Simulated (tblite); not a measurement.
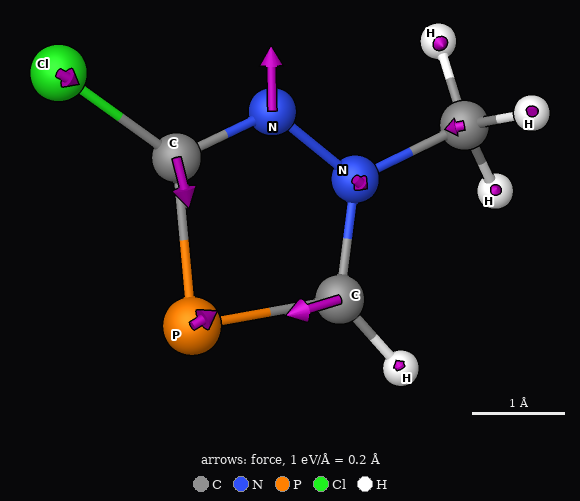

Starting geometry of C3H4ClN2P with the computed forces as purple arrows. Style: ball-and-stick. Shown at a tilt.

Method: tblite 0.8.0, GFN2-xTB geometry optimisation, gas phase. 

Q: Is this structure relaxed? If not, where do the atoms go?

A: It isn't relaxed: the largest force vector, on an N atom, is 3.70 eV/Å. The final displacements follow the starting forces only in part (cosine between the two patterns 0.71). The atom that moves furthest after the best rigid fit is the Cl atom (0.18 Å). Largest moves by element: Cl 0.18 Å, C 0.13 Å, H 0.13 Å, N 0.11 Å, P 0.03 Å. Among the contacts that change: C–P 1.861 → 1.725 Å, C–P 1.857 → 1.769 Å, C–Cl 1.754 → 1.703 Å, C–N 1.476 → 1.438 Å. Among the angles between lasting bonds that change: N–N–C 122.3° → 109.9°, P–C–N 105.4° → 116.2°, H–C–H 115.7° → 108.7°. The energy falls by 81.1 kJ/mol in 17 geometry steps.

Run time: the GFN2-xTB geometry optimisation behind this (11 atoms in its input) took 0.11 s on one thread of Arm Neoverse V1, with a peak memory of 0.18 GiB. The host was shared, so the time is rough.
